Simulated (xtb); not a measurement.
# C3H8BS (charge −1): geometry relaxation (part 1 of 4)

- system: C3H8BS, charge −1, SMILES C=C[BH2-]SC
- method: GFN2-xTB (xtb 6.7.1 later snapshot)

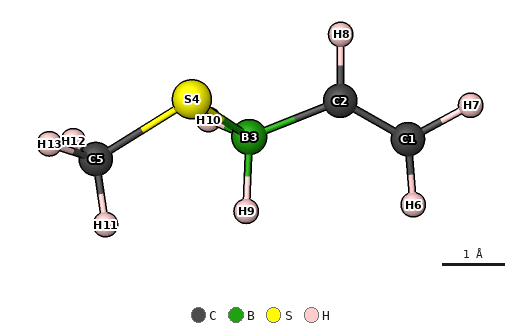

**Figure 1.** The starting structure (ball-and-stick view, seen at a tilt; atoms are numbered from 1 in the order of the input). Bond lengths as drawn: B–C 1.59 Å, B–H 1.11 to 1.21 Å, B–S 2.00 Å, C–C 1.28 Å, C–H 1.04 to 1.15 Å and C–S 1.87 Å.

### Input (input.xyz)
```
13

C     -1.22792     2.22618     0.87434
C     -1.02586     0.96222     0.93283
B     -0.40074     0.04188    -0.20306
S      0.92923    -1.11234     0.74348
C      1.54358    -1.88941    -0.84672
H     -0.85571     2.87495     0.10137
H     -1.82637     2.78510     1.68842
H     -1.51193     0.38691     1.70040
H      0.24535     0.64867    -1.01990
H     -1.03589    -0.64462    -0.79390
H      2.02504    -1.18494    -1.49645
H      0.74082    -2.33118    -1.34497
H      2.28511    -2.67522    -0.56882
```

### File detailed.inp
```
$opt
   engine=rf
$end
```

Hardware: 1 thread of Arm Neoverse V2, 24 GiB of memory available, shared host.

Run as:
```bash
xtb --input detailed.inp --gfn 2 --chrg -1 -u 0 --opt tight -P 1 -- input.xyz > run.log
```

### Log
```
* xtb version 6.7.1
   ID    Z sym.   atoms
    1    6 C      1, 2, 5
    2    5 B      3
    3   16 S      4
    4    1 H      6-13

           -------------------------------------------------
          |                Calculation Setup                |
           -------------------------------------------------

          program call               : xtb --input detailed.inp --gfn 2 --chrg -1 -u 0 --opt tight -P 1 -- input.xyz
          coordinate file            : input.xyz
          omp threads                :                     1

           -------------------------------------------------
          |                 G F N 2 - x T B                 |
           -------------------------------------------------

      * Hamiltonian:
        H0-scaling (s, p, d)           1.850000    2.230000    2.230000
        zeta-weighting                 0.500000
      * Dispersion:
        s8                             2.700000
        a1                             0.520000
        a2                             5.000000
        s9                             5.000000
      * Repulsion:
        kExp                           1.500000    1.000000
        rExp                           1.000000
      * Coulomb:
        alpha                          2.000000
        third order                    shell-resolved
        anisotropic                    true
        a3                             3.000000
        a5                             4.000000
        cn-shift                       1.200000
        cn-exp                         4.000000
        max-rad                        5.000000

          ...................................................
          :                      SETUP                      :
          :.................................................:
          :  # basis functions                  34          :
          :  # atomic orbitals                  33          :
          :  # shells                           19          :
          :  # electrons                        30          :
          :  max. iterations                   250          :
          :  Hamiltonian                  GFN2-xTB          :
          :  restarted?                      false          :
          :  GBSA solvation                  false          :
          :  PC potential                    false          :
          :  electronic temp.          300.0000000     K    :
          :  accuracy                    1.0000000          :
          :  -> integral cutoff          0.2500000E+02      :
          :  -> integral neglect         0.1000000E-07      :
          :  -> SCF convergence          0.1000000E-05 Eh   :
          :  -> wf. convergence          0.1000000E-03 e    :
          :  Broyden damping             0.4000000          :
          :  net charge                         -1          :
          :  unpaired electrons                  0          :
          ...................................................

 iter      E             dE          RMSdq      gap      omega  full diag
   1    -15.1119177 -0.151119E+02  0.778E+00    4.60       0.0  T
   2    -15.3458855 -0.233968E+00  0.474E+00    4.29       1.0  T
   3    -15.3567264 -0.108410E-01  0.242E+00    3.88       1.0  T
   4    -15.3604730 -0.374656E-02  0.109E+00    3.75       1.0  T
   5    -15.3718831 -0.114101E-01  0.378E-01    3.79       1.0  T
   6    -15.3717708  0.112219E-03  0.172E-01    3.78       1.0  T
   7    -15.3719569 -0.186078E-03  0.561E-02    3.78       1.0  T
   8    -15.3719766 -0.196910E-04  0.266E-02    3.78       1.0  T
   9    -15.3719778 -0.117201E-05  0.920E-03    3.79       3.0  T
  10    -15.3719779 -0.117978E-06  0.326E-03    3.79       8.5  T
  11    -15.3719779 -0.441568E-08  0.103E-03    3.79      26.8  T
  12    -15.3719779 -0.273912E-08  0.612E-04    3.79      45.3  T
  13    -15.3719779 -0.436235E-08  0.182E-04    3.79     152.1  T

   *** convergence criteria satisfied after 13 iterations ***

         #    Occupation            Energy/Eh            Energy/eV
      -------------------------------------------------------------
         1        2.0000           -0.4922883             -13.3958
       ...           ...                  ...                  ...
         9        2.0000           -0.2813259              -7.6553
        10        2.0000           -0.2708653              -7.3706
        11        2.0000           -0.2388546              -6.4996
        12        2.0000           -0.2115218              -5.7558
        13        2.0000           -0.2003754              -5.4525
        14        2.0000           -0.1845802              -5.0227
        15        2.0000           -0.1513209              -4.1177 (HOMO)
        16                         -0.0120937              -0.3291 (LUMO)
        17                         -0.0029412              -0.0800
        18                          0.1234469               3.3592
        19                          0.1972098               5.3664
        20                          0.2001683               5.4469
       ...                                ...                  ...
        33                          0.9373992              25.5079
      -------------------------------------------------------------
                  HL-Gap            0.1392272 Eh            3.7886 eV
             Fermi-level           -0.0817073 Eh           -2.2234 eV

 SCC (total)                   0 d,  0 h,  0 min,  0.005 sec
 SCC setup                      ...        0 min,  0.000 sec (  1.286%)
 Dispersion                     ...        0 min,  0.000 sec (  0.836%)
 classical contributions        ...        0 min,  0.000 sec (  0.145%)
 integral evaluation            ...        0 min,  0.001 sec ( 12.099%)
 iterations                     ...        0 min,  0.003 sec ( 60.510%)
 molecular gradient             ...        0 min,  0.001 sec ( 23.979%)
 printout                       ...        0 min,  0.000 sec (  0.953%)

         :::::::::::::::::::::::::::::::::::::::::::::::::::::
         ::                     SUMMARY                     ::
         :::::::::::::::::::::::::::::::::::::::::::::::::::::
         :: total energy             -15.153255256276 Eh    ::
         :: gradient norm              0.139399068280 Eh/a0 ::
         :: HOMO-LUMO gap              3.788564083976 eV    ::
         ::.................................................::
         :: SCC energy               -15.371983097986 Eh    ::
         :: -> isotropic ES            0.140570755116 Eh    ::
         :: -> anisotropic ES          0.009031352817 Eh    ::
         :: -> anisotropic XC          0.010390620563 Eh    ::
         :: -> dispersion             -0.009830929819 Eh    ::
         :: repulsion energy           0.218727841710 Eh    ::
         :: add. restraining           0.000000000000 Eh    ::
         :: total charge              -1.000000000000 e     ::
         :::::::::::::::::::::::::::::::::::::::::::::::::::::

      -----------------------------------------------------------
     |                   =====================                   |
     |                        A N C O P T                        |
     |                   =====================                   |
     |               Approximate Normal Coordinate               |
     |                Rational Function Optimizer                |
      -----------------------------------------------------------

          ...................................................
          :                      SETUP                      :
          :.................................................:
          :   optimization level             tight          :
          :   max. optcycles                   200          :
          :   ANC micro-cycles                  20          :
          :   degrees of freedom                33          :
          :.................................................:
          :   RF solver                   davidson          :
          :   write xtbopt.log                true          :
          :   linear?                        false          :
          :   energy convergence         0.1000000E-05 Eh   :
          :   grad. convergence          0.8000000E-03 Eh/α :
          :   maximum RF displ.          1.0000000          :
          :   Hlow (freq-cutoff)         0.1000000E-01      :
          :   Hmax (freq-cutoff)         5.0000000          :
          :   S6 in model hess.         20.0000000          :
          ...................................................

generating ANC from exact Hessian ...
Using Lindh-Hessian (1995)
 Shifting diagonal of input Hessian by    9.2507992492021126E-003
 Lowest  eigenvalues of input Hessian
    0.000000    0.000000    0.000000    0.000000    0.000000    0.000000
    0.010000    0.011347    0.011564    0.013219    0.013849    0.019238
    0.025684    0.029274    0.039025    0.044429    0.060352    0.061535
 Highest eigenvalues
    0.935882    1.031475    1.099907    1.203776    1.388369    2.018556

........................................................................
.............................. CYCLE    1 ..............................
........................................................................

 iter      E             dE          RMSdq      gap      omega  full diag
   1    -15.3719779 -0.153720E+02  0.322E-05    3.79       0.0  T
   2    -15.3719779 -0.611067E-12  0.179E-05    3.79    1548.2  T
   3    -15.3719779 -0.319744E-13  0.924E-06    3.79    3001.0  T
     SCC iter.                  ...        0 min,  0.001 sec
     gradient                   ...        0 min,  0.001 sec
 * total energy  :   -15.1532553 Eh     change       -0.3882867E-09 Eh
   gradient norm :     0.1393988 Eh/α   predicted     0.0000000E+00 (-100.00%)
   displ. norm   :     0.3370493 α      lambda       -0.2652188E-01
   maximum displ.:     0.1587410 α      in ANC's #17, #11, #20, ...

........................................................................
.............................. CYCLE    2 ..............................
........................................................................

 iter      E             dE          RMSdq      gap      omega  full diag
   1    -15.3615208 -0.153615E+02  0.738E-01    3.50       0.0  T
   2    -15.3616290 -0.108181E-03  0.440E-01    3.59       1.0  T
   3    -15.3615286  0.100437E-03  0.132E-01    3.60       1.0  T
   4    -15.3616425 -0.113947E-03  0.425E-02    3.60       1.0  T
   5    -15.3616522 -0.964044E-05  0.206E-02    3.60       1.3  T
   6    -15.3616536 -0.139881E-05  0.536E-03    3.60       5.2  T
   7    -15.3616536 -0.825947E-08  0.181E-03    3.60      15.3  T
   8    -15.3616536 -0.149145E-08  0.464E-04    3.60      59.8  T
   9    -15.3616536  0.951417E-11  0.153E-04    3.60     181.7  T
     SCC iter.                  ...        0 min,  0.002 sec
     gradient                   ...        0 min,  0.001 sec
 * total energy  :   -15.1687782 Eh     change       -0.1552290E-01 Eh
   gradient norm :     0.0404826 Eh/α   predicted    -0.1476741E-01 (  -4.87%)
   displ. norm   :     0.1668784 α      lambda       -0.3142606E-02
   maximum displ.:     0.0741927 α      in ANC's #10, #9, #6, ...

........................................................................
.............................. CYCLE    3 ..............................
........................................................................

 iter      E             dE          RMSdq      gap      omega  full diag
   1    -15.3607714 -0.153608E+02  0.249E-01    3.53       0.0  T
   2    -15.3607888 -0.174566E-04  0.140E-01    3.55       1.0  T
   3    -15.3607490  0.398354E-04  0.829E-02    3.55       1.0  T
   4    -15.3607994 -0.504250E-04  0.219E-02    3.55       1.3  T
   5    -15.3608002 -0.824338E-06  0.922E-03    3.55       3.0  T
   6    -15.3608004 -0.192968E-06  0.235E-03    3.55      11.8  T
   7    -15.3608004 -0.186426E-08  0.869E-04    3.55      31.9  T
   8    -15.3608004 -0.229470E-10  0.344E-04    3.55      80.7  T
     SCC iter.                  ...        0 min,  0.002 sec
     gradient                   ...        0 min,  0.001 sec
 * total energy  :   -15.1700765 Eh     change       -0.1298296E-02 Eh
   gradient norm :     0.0115535 Eh/α   predicted    -0.1615062E-02 (  24.40%)
   displ. norm   :     0.1060346 α      lambda       -0.7083931E-03
   maximum displ.:     0.0601793 α      in ANC's #6, #11, #2, ...

........................................................................
.............................. CYCLE    4 ..............................
........................................................................

 iter      E             dE          RMSdq      gap      omega  full diag
   1    -15.3616833 -0.153617E+02  0.125E-01    3.56       0.0  T
   2    -15.3616851 -0.179245E-05  0.742E-02    3.57       1.0  T
   3    -15.3616838  0.132860E-05  0.153E-02    3.58       1.8  T
   4    -15.3616853 -0.157024E-05  0.688E-03    3.58       4.0  T
   5    -15.3616857 -0.331677E-06  0.275E-03    3.58      10.1  T
   6    -15.3616857 -0.166707E-07  0.840E-04    3.58      33.0  T
   7    -15.3616857 -0.170226E-08  0.425E-04    3.58      65.3  T
     SCC iter.                  ...        0 min,  0.002 sec
     gradient                   ...        0 min,  0.001 sec
 * total energy  :   -15.1703882 Eh     change       -0.3117598E-03 Eh
   gradient norm :     0.0050205 Eh/α   predicted    -0.3581779E-03 (  14.89%)
   displ. norm   :     0.0451642 α      lambda       -0.1164753E-03
   maximum displ.:     0.0208879 α      in ANC's #9, #8, #2, ...

........................................................................
.............................. CYCLE    5 ..............................
........................................................................

 iter      E             dE          RMSdq      gap      omega  full diag
   1    -15.3612550 -0.153613E+02  0.645E-02    3.58       0.0  T
   2    -15.3612553 -0.333410E-06  0.365E-02    3.58       1.0  T
   3    -15.3612554 -0.585675E-07  0.520E-03    3.58       5.3  T
   4    -15.3612554  0.102827E-08  0.122E-03    3.58      22.7  T
   5    -15.3612554 -0.953749E-08  0.474E-04    3.58      58.5  T
   6    -15.3612554 -0.162122E-08  0.241E-04    3.58     115.3  T
     SCC iter.                  ...        0 min,  0.001 sec
     gradient                   ...        0 min,  0.001 sec
 * total energy  :   -15.1704546 Eh     change       -0.6642753E-04 Eh
   gradient norm :     0.0016814 Eh/α   predicted    -0.5835619E-04 ( -12.15%)
   displ. norm   :     0.0444175 α      lambda       -0.2105967E-04
   maximum displ.:     0.0268540 α      in ANC's #2, #5, #7, ...
```

Timing: the xtb run behind this (13 atoms in its input) needed 0.07 s of wall time on one thread of Arm Neoverse V2. The machine was shared, so the time is rough.
